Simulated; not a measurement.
# Layer-resolved density of states of three layers of 1T-ZrSSe

The density of states of three layers of 1T-ZrSSe, projected onto the atoms of each layer (PBE-D3(BJ), 12 × 12 k-points in the plane). Symbols along the top name the layers, the dashed line is the valence edge. The brightest or darkest 1 % of values share one colour.

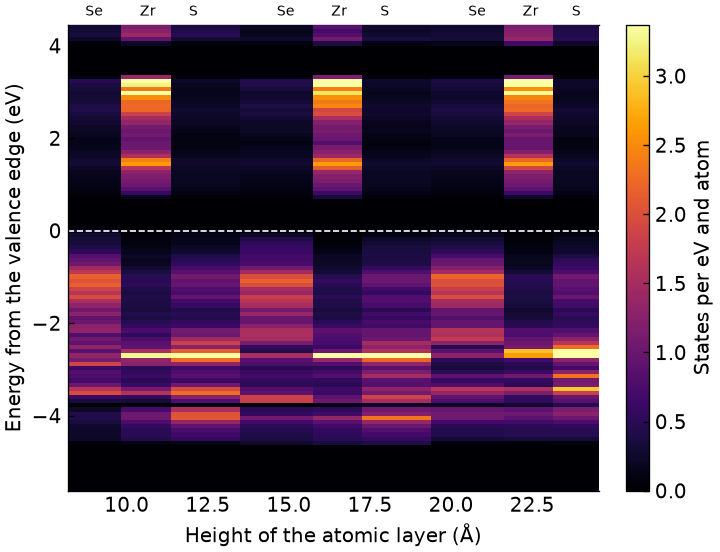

On this mesh of k-points the gap is 0.48 eV, and no layer has states in it. In the top 1 eV of the valence band the Se layer at 9.0 Å has the most states per atom (0.85 per eV), in the lowest 1 eV of the conduction band the Zr layers at 16.6 and 22.5 Å (0.95). Only some of the empty bands were computed, so the map stops below the last of them and may lack states near its top. Whether such a sheet can be made isn't tested here.

Cost of the run (SCF, bands and DOS, PBE-D3(BJ), ZrSeS, 9 atoms, k-mesh 12×12×1, cutoff 420 eV): 53 s of wall time on 4 threads of Intel Xeon at 2.50GHz (Skylake/Cascade Lake), shared host.
